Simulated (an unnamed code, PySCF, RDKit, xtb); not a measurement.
# C2H3BeNaO: from the formula to a structure, part 2 of 3

Only the formula C2H3BeNaO is given. Aim: find the structure of lowest free energy at 298.15 K, then its properties.

xtb, the unnamed code and PySCF; isolated molecules. The steps go on from the part before.

## 6. Refinement at r2SCAN-D4/def2-SVP

6 candidates are relaxed at r2SCAN-D4/def2-SVP (chosen among the lowest in one piece). The first, c533a:

input.yaml

```yaml
crystal:
  periodic: [false, false, false]
  atoms:
    - symbol: C
      position_ang: [-1.177992, -0.741562, 0.864209]
    - symbol: C
      position_ang: [-2.378014, -0.764933, 1.475144]
    - symbol: Be
      position_ang: [-1.165125, -0.007967, 2.556734]
    - symbol: Na
      position_ang: [-1.053907, -2.570829, 2.288985]
    - symbol: O
      position_ang: [-0.114477, -0.941920, 1.651498]
    - symbol: H
      position_ang: [-0.968505, -0.449094, -0.169919]
    - symbol: H
      position_ang: [-0.891982, 1.049253, 3.247546]
    - symbol: H
      position_ang: [-3.247638, -0.518968, 0.867927]
basis:
  gaussian:
    orbitals: def2-SVP
hamiltonian:
  xc: r2scan
  dispersion: d4
scf:
  lower_state_search: off
relax:
  f_tol: 0.003
```

Launch:

```console
dft run input.yaml --threads 2 --pin off --max-ram 4350MiB --events-out events.jsonl --progress --plain --runs-dir runs
```

The log of the run, shortened:

```text
Warning: RAYON_NUM_THREADS=2 ignored (pool sized by the plan → 2); use --threads N
[...]
Functional definition: r2SCAN
  name "r2SCAN"
[...]
942 factors; their error is unknown
[...]
mean field -8978.77346511 eV, -329.9638388115 hartree, gradient 5.2e-6 eV, S^2 0.000000; 0 other end points of the search recorded, 0 dependent functions left out
[...]
reference -8978.77348486 eV, -329.9638395375 hartree; 19, 19 occupied and 62, 62 virtual orbitals, 942 factors
[...]
Atom 4 at    -0.067968    -0.826249     1.577877 Å, force     0.000653     0.000035     0.000331 eV/Å
Atom 5 at    -0.953511    -0.551152    -0.308895 Å, force     0.000774     0.000521    -0.001292 eV/Å
Atom 6 at    -0.920098     0.997171     3.465407 Å, force    -0.000024    -0.000106     0.000093 eV/Å
Atom 7 at    -3.279841    -0.530126     0.912624 Å, force     0.001126     0.000322     0.000512 eV/Å
Dipole moment:    -0.039503    -1.625915    -0.014063 e Å
Checks for a lower state left out: stability, starts, cluster_reference, orbital_swaps, neighbouring_geometries, increment
```

Wall time 20 s (2 threads of Arm Neoverse V1, shared host).

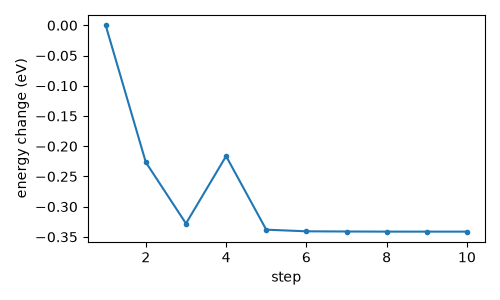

Energy along the run, all evaluated steps.

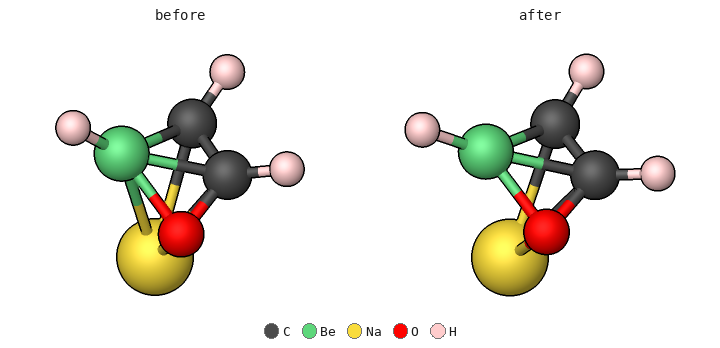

Before and after, at one scale.

After the run. Bond lengths: C1–C2 1.369 Å, C2–Be3 1.785 Å, C1–Na4 2.520 Å, C2–Na4 2.460 Å, C1–O5 1.366 Å, Be3–O5 1.684 Å, Na4–O5 2.253 Å, C1–H6 1.108 Å, Be3–H7 1.356 Å, C2–H8 1.097 Å. Some angles: C1–C2–Be3 73.5°, C1–C2–Na4 76.5°, Be3–C2–Na4 77.4°, C2–C1–Na4 71.6°, C2–C1–O5 113.2°, Na4–C1–O5 62.8°, C2–Be3–O5 82.3°, C1–Na4–C2 31.9°, C1–Na4–O5 32.6°, C2–Na4–O5 57.8°.

## 7. After refinement

| label | spin | r2SCAN-D4/def2-SVP (kcal/mol) | r2SCAN-D4/def2-SVP, relaxed (kcal/mol) | time | note |
| --- | --- | --- | --- | --- | --- |
| c533a | singlet | 0.0 | 0.0 | 20 s | rearranged to [BeH]1[CH]2[CH][O]1[Na]2 ‡ |
| c640a | singlet | 0.9 | 1.1 | 23 s | rearranged to [BeH]1[C]2[CH2][Na][O]12 ‡ |
| c902b | singlet | 8.9 | 5.5 | 26 s | rearranged to [BeH][C]1[H][Na][O][CH]1 ‡ |
| c052a | singlet | 9.7 | 5.5 | 31 s | same minimum as c902b |
| c556b | singlet | 2.7 | 6.5 | 20 s |  |
| c052ar | singlet | 2.4 | 10.2 | 11 s |  |

‡ marks the bonded skeleton alone, with all bonds drawn single: no Lewis structure was assigned that passes a check against the bond lengths.

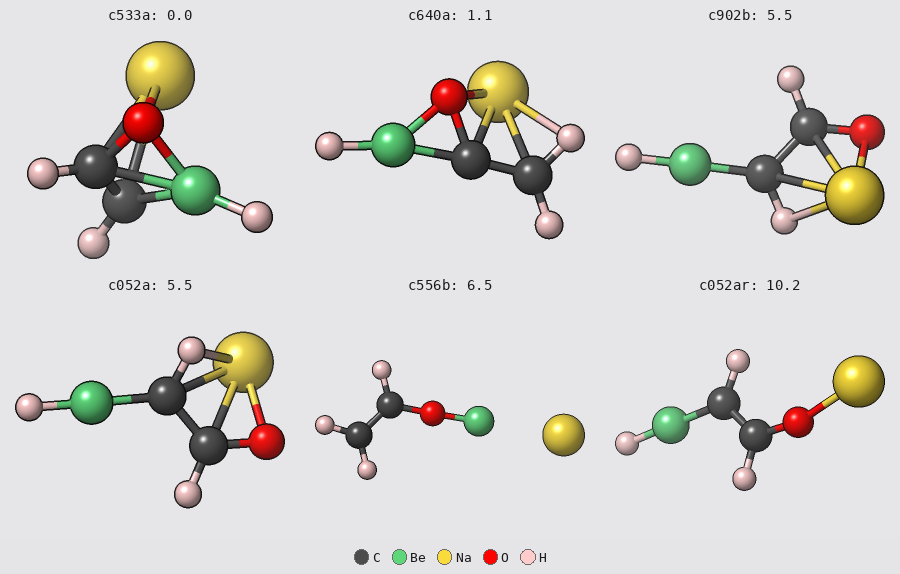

The relaxed structures, with energies at r2SCAN-D4/def2-SVP in kcal/mol.

## 8. Are they minima? Harmonic frequencies

The lowest few in one piece go on as finalists (c052ar drops out). Harmonic vibrations at r2SCAN-D4/def2-SVP test each finalist and give the zero-point energy and the thermal terms. The first, c533a:

input.yaml

```yaml
crystal:
  periodic: [false, false, false]
  atoms:
    - {symbol: C, position_ang: [-1.161111, -0.729231, 0.764829]}
    - {symbol: C, position_ang: [-2.346205, -0.734874, 1.450790]}
    - {symbol: Be, position_ang: [-1.151643, 0.065507, 2.508123]}
    - {symbol: Na, position_ang: [-1.117263, -2.637065, 2.411368]}
    - {symbol: O, position_ang: [-0.067968, -0.826249, 1.577877]}
    - {symbol: H, position_ang: [-0.953511, -0.551152, -0.308895]}
    - {symbol: H, position_ang: [-0.920098, 0.997171, 3.465407]}
    - {symbol: H, position_ang: [-3.279841, -0.530126, 0.912624]}
basis:
  gaussian: {orbitals: def2-SVP}
hamiltonian: {xc: {name: r2SCAN}, dispersion: d4}
phonons: {}
scf: {lower_state_search: off}
```

Launch:

```console
dft run input.yaml --threads 2 --pin off --max-ram 4350MiB --events-out events.jsonl --progress --plain --runs-dir runs
```

The log of the run, shortened:

```text
Warning: RAYON_NUM_THREADS=2 ignored (pool sized by the plan → 2); use --threads N
[... 2 set-up lines as earlier in the session ...]
[...]
942 factors; their error is unknown
[...]
mean field -8979.11506133 eV, -329.9763922409 hartree, gradient 6.6e-6 eV, S^2 0.000000; 0 other end points of the search recorded, 0 dependent functions left out
[...]
reference -8979.11508073 eV, -329.9763929542 hartree; 19, 19 occupied and 62, 62 virtual orbitals, 942 factors
[...]
Atom 6 at    -0.920098     0.997171     3.465407 Å, force    -0.000057    -0.000137     0.000064 eV/Å
Atom 7 at    -3.279841    -0.530126     0.912624 Å, force     0.001154     0.000320     0.000489 eV/Å
Dipole moment:    -0.039504    -1.625917    -0.014066 e Å
Vibrations: 181.15 208.98 310.93 374.21 464.71 620.02 626.51 718.37 765.96 853.65 988.60 996.53 1153.82 1262.89 1482.30 2044.35 3035.13 3168.98 cm⁻¹, zero-point energy 1.193787 eV
Checks for a lower state left out: stability, starts, cluster_reference, orbital_swaps, neighbouring_geometries, increment
```

Run time: 74 s. Hardware: 2 threads of Arm Neoverse V1, shared host.

## 9. Thermal terms of the finalists

At 298.15 K and 1 atm, ideal gas, rigid rotor and harmonic oscillator:

| label | SMILES | spin | point group | lowest mode (cm⁻¹) | zero-point (kcal/mol) | G − E (kcal/mol) |
| --- | --- | --- | --- | --- | --- | --- |
| c533a | [BeH]1[CH]2[CH][O]1[Na]2 ‡ | singlet | C1 | 181 | 27.5 | 9.3 |
| c640a | [BeH]1[C]2[CH2][Na][O]12 ‡ | singlet | C1 | 126 | 27.1 | 8.6 |
| c902b | [BeH][C]1[H][Na][O][CH]1 ‡ | singlet | C1 | 113 | 27.2 | 8.3 |
| c556b | C=C[O][Be][Na] | singlet | Cs | 28 | 30.1 | 10.1 |

Chiral structures get −RT ln 2 for their mirror image.

‡ marks the bonded skeleton alone, with all bonds drawn single: no Lewis structure was assigned that passes a check against the bond lengths.

## 10. Energies at the top level

Single points at CCSD(T)/def2-TZVP on the refined geometries decide the order.

c533a, CCSD(T)/def2-TZVP:

input.yaml, as its differences from that of step 8:

```diff
@@ -12,5 +12,6 @@
 basis:
-  gaussian: {orbitals: def2-SVP}
-hamiltonian: {xc: {name: r2SCAN}, dispersion: d4}
-phonons: {}
-scf: {lower_state_search: off}
+  gaussian:
+    orbitals: def2-TZVP
+correlation:
+  method: ccsd_t
+  frozen_orbitals: {H: 0, C: 1, O: 1, Be: 0, Na: 1}
```

Launch:

```console
dft run input.yaml --threads 2 --pin off --max-ram 4350MiB --events-out events.jsonl --progress --plain --runs-dir runs
```

The log of the run, shortened:

```text
Warning: RAYON_NUM_THREADS=2 ignored (pool sized by the plan → 2); use --threads N
Functional definition: HF
  name "HF"
[...]
1192 factors; integrals over basis functions are off by at most 1.2e-3 eV
[...]
mean field -8949.83602840 eV, -328.9004076269 hartree, gradient 1.8e-6 eV, S^2 0.000000; 0 other end points of the search recorded, 0 dependent functions left out
4 core orbitals not correlated: weight in the atoms' cores, before any rotation towards them, 1.000 or more for the frozen orbitals, at most 0.000 for the correlated occupied ones
reference -8949.83602840 eV, -328.9004076269 hartree; 15, 15 occupied and 143, 143 virtual orbitals, 1192 factors
second order -21.98738446 eV of doubles, -0.00000000 eV of singles
cycle   1  -22.04883897 eV  change   -6.1e-2 eV  update   1.1e-1
[...]
cycle  10  -22.68697036 eV  change   -1.8e-5 eV  update   2.4e-5
perturbative correction -0.86779334 eV, -0.0318908170 hartree
Total energy: -8973.39079210 eV, -329.7660292270 hartree
```

Run time: 54 s. Hardware: 2 threads of Arm Neoverse V1, shared host; peak memory 1.6 GiB.

## 11. c640a at CCSD(T)/def2-TZVP

input.yaml

```yaml
crystal:
  periodic: [false, false, false]
  atoms:
    - symbol: C
      position_ang: [-0.216488, 1.391628, -1.628884]
    - symbol: C
      position_ang: [-0.528854, 1.358488, -2.951655]
    - symbol: Be
      position_ang: [0.077426, 1.410863, 0.030405]
    - symbol: Na
      position_ang: [0.181984, 3.732136, -2.399331]
    - symbol: O
      position_ang: [0.876110, 2.111726, -1.157771]
    - symbol: H
      position_ang: [0.051212, 1.342649, 1.376939]
    - symbol: H
      position_ang: [0.208649, 1.664119, -3.722570]
    - symbol: H
      position_ang: [-1.396660, 0.799138, -3.310302]
basis:
  gaussian:
    orbitals: def2-TZVP
magnetization:
  spin_polarized: false
correlation:
  method: ccsd_t
  frozen_orbitals: {H: 0, C: 1, O: 1, Be: 0, Na: 1}
```

Launch:

```console
dft run input.yaml --threads 2 --pin off --max-ram 4350MiB --events-out events.jsonl --progress --plain --runs-dir runs
```

The log of the run, shortened:

```text
Warning: RAYON_NUM_THREADS=2 ignored (pool sized by the plan → 2); use --threads N
[... 2 set-up lines as earlier in the session ...]
[...]
1192 factors; integrals over basis functions are off by at most 1.1e-3 eV
[...]
mean field -8949.83353640 eV, -328.9003160476 hartree, gradient 1.1e-6 eV, S^2 0.000000; 0 other end points of the search recorded, 0 dependent functions left out
4 core orbitals not correlated: weight in the atoms' cores, before any rotation towards them, 1.000 or more for the frozen orbitals, at most 0.000 for the correlated occupied ones
reference -8949.83353640 eV, -328.9003160476 hartree; 15, 15 occupied and 143, 143 virtual orbitals, 1192 factors
second order -21.86055055 eV of doubles, -0.00000000 eV of singles
cycle   1  -21.95072876 eV  change   -9.0e-2 eV  update   1.1e-1
[...]
cycle  11  -22.60193750 eV  change    3.5e-5 eV  update   1.6e-5
perturbative correction -0.85299300 eV, -0.0313469144 hartree
Total energy: -8973.28846690 eV, -329.7622688451 hartree
```

Run time: 54 s. Hardware: 2 threads of Arm Neoverse V1, shared host; peak memory 1.5 GiB.

## 12. Free energies and the winner

Energies in kcal/mol from c533a; G adds the thermal terms to the CCSD(T)/def2-TZVP energy.

| label | SMILES | spin | r2SCAN-D4/def2-SVP, relaxed | HF/def2-TZVP | MP2/def2-TZVP | CCSD(T)/def2-TZVP | G | share at equilibrium | T1 |
| --- | --- | --- | --- | --- | --- | --- | --- | --- | --- |
| c533a | [BeH]1[CH]2[CH][O]1[Na]2 ‡ | singlet | 0.0 | 0.0 | 0.0 | 0.0 | 0.0 | 93.9 % | 0.013 |
| c640a | [BeH]1[C]2[CH2][Na][O]12 ‡ | singlet | 1.1 | 0.1 | 3.0 | 2.4 | 1.6 | 6.0 % | 0.014 |
| c556b | C=C[O][Be][Na] | singlet | 6.5 | -5.6 | 7.6 | 3.3 | 4.1 | 0.1 % | 0.012 |
| c902b | [BeH][C]1[H][Na][O][CH]1 ‡ | singlet | 5.5 | 3.3 | 9.5 | 9.4 | 8.4 | < 0.1 % | 0.014 |

‡ marks the bonded skeleton alone, with all bonds drawn single: no Lewis structure was assigned that passes a check against the bond lengths.

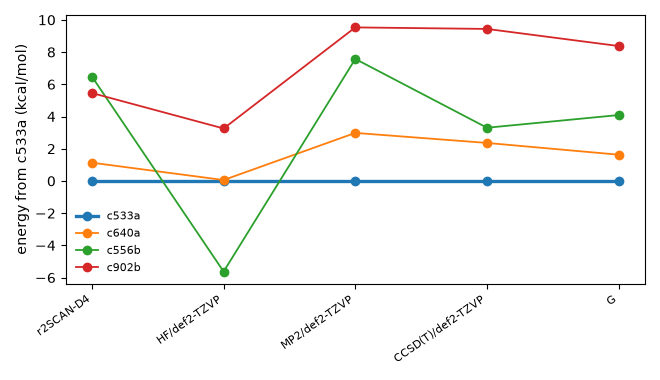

The finalists at each level, measured from c533a.

Lowest found: c533a, `[BeH]1[CH]2[CH][O]1[Na]2` ‡, a singlet of point group C1. Bond lengths: C1–C2 1.369 Å, C2–Be3 1.785 Å, C1–Na4 2.520 Å, C2–Na4 2.460 Å, C1–O5 1.366 Å, Be3–O5 1.684 Å, Na4–O5 2.253 Å, C1–H6 1.108 Å, Be3–H7 1.356 Å, C2–H8 1.097 Å. Some angles: C1–C2–Be3 73.5°, C1–C2–Na4 76.5°, Be3–C2–Na4 77.4°, C2–C1–Na4 71.6°, C2–C1–O5 113.2°, Na4–C1–O5 62.8°, C2–Be3–O5 82.3°, C1–Na4–C2 31.9°, C1–Na4–O5 32.6°, C2–Na4–O5 57.8°.

```xyz
8

C    -1.1611   -0.7292    0.7648
C    -2.3462   -0.7349    1.4508
Be   -1.1516    0.0655    2.5081
Na   -1.1173   -2.6371    2.4114
O    -0.0680   -0.8262    1.5779
H    -0.9535   -0.5512   -0.3089
H    -0.9201    0.9972    3.4654
H    -3.2798   -0.5301    0.9126
```

‡ marks the bonded skeleton alone, with all bonds drawn single: no Lewis structure was assigned that passes a check against the bond lengths.

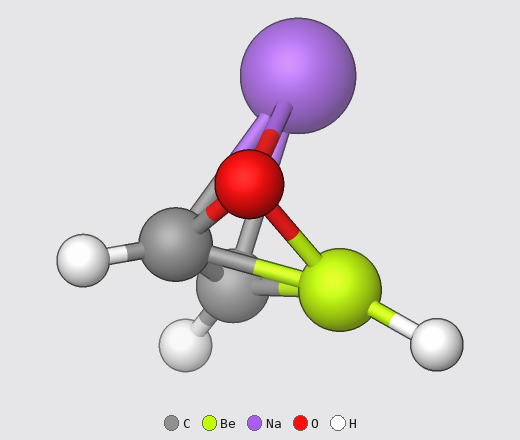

The lowest structure found, seen from a chosen angle (carbon grey, beryllium green, sodium purple, oxygen red, hydrogen white).

## 13. Density, orbitals and dipole (PBE0/def2-TZVPD)

input.yaml

```yaml
basis:
  gaussian:
    orbitals: def2-TZVPD
crystal:
  periodic: [false, false, false]
  atoms:
    - {symbol: C, position_ang: [-1.161111, -0.729231, 0.764829]}
    - {symbol: C, position_ang: [-2.346205, -0.734874, 1.450790]}
    - {symbol: Be, position_ang: [-1.151643, 0.065507, 2.508123]}
    - {symbol: Na, position_ang: [-1.117263, -2.637065, 2.411368]}
    - {symbol: O, position_ang: [-0.067968, -0.826249, 1.577877]}
    - {symbol: H, position_ang: [-0.953511, -0.551152, -0.308895]}
    - {symbol: H, position_ang: [-0.920098, 0.997171, 3.465407]}
    - {symbol: H, position_ang: [-3.279841, -0.530126, 0.912624]}
magnetization:
  spin_polarized: false
  initial_magnetization: 0
hamiltonian:
  xc: pbe0
output:
  forces: true
  orbitals: {seedname: orbitals}
```

Launch:

```console
dft run input.yaml --threads 2 --pin off --max-ram 4350MiB --events-out events.jsonl --progress --plain --runs-dir runs
```

The log of the run, shortened:

```text
Warning: RAYON_NUM_THREADS=2 ignored (pool sized by the plan → 2); use --threads N
Functional definition: PBE0
  name "PBE0"
[...]
1172 factors; their error is unknown
[...]
mean field -8981.11810550 eV, -330.0500027566 hartree, gradient 3.1e-5 eV, S^2 0.000000; 0 other end points of the search recorded, 0 dependent functions left out
[...]
reference -8981.11815354 eV, -330.0500045220 hartree; 19, 19 occupied and 179, 179 virtual orbitals, 1172 factors
[...]
Atom 3 at    -1.117263    -2.637065     2.411368 Å, force    -0.050543     0.082571    -0.029811 eV/Å
Atom 4 at    -0.067968    -0.826249     1.577877 Å, force    -0.422842     0.261401     0.070387 eV/Å
Atom 5 at    -0.953511    -0.551152    -0.308895 Å, force    -0.089985    -0.071346     0.392788 eV/Å
Atom 6 at    -0.920098     0.997171     3.465407 Å, force    -0.011515     0.007282     0.031914 eV/Å
Atom 7 at    -3.279841    -0.530126     0.912624 Å, force     0.311248    -0.100688     0.175146 eV/Å
Dipole moment:    -0.040073    -1.586140     0.000210 e Å
```

Run time: 5.7 s. Hardware: 2 threads of Arm Neoverse V1, shared host.

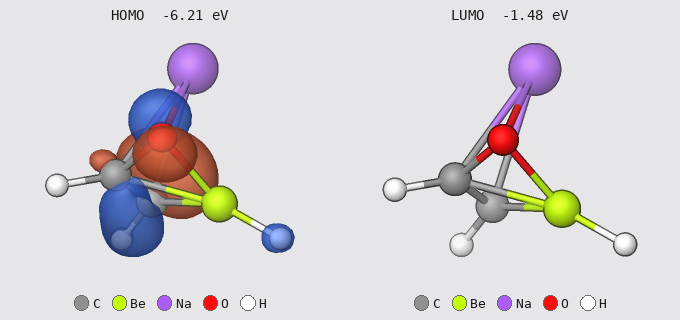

Frontier orbitals of this run, surfaces at ±0.2 Å^-3/2.

(Part 2 of 3 ends here.)
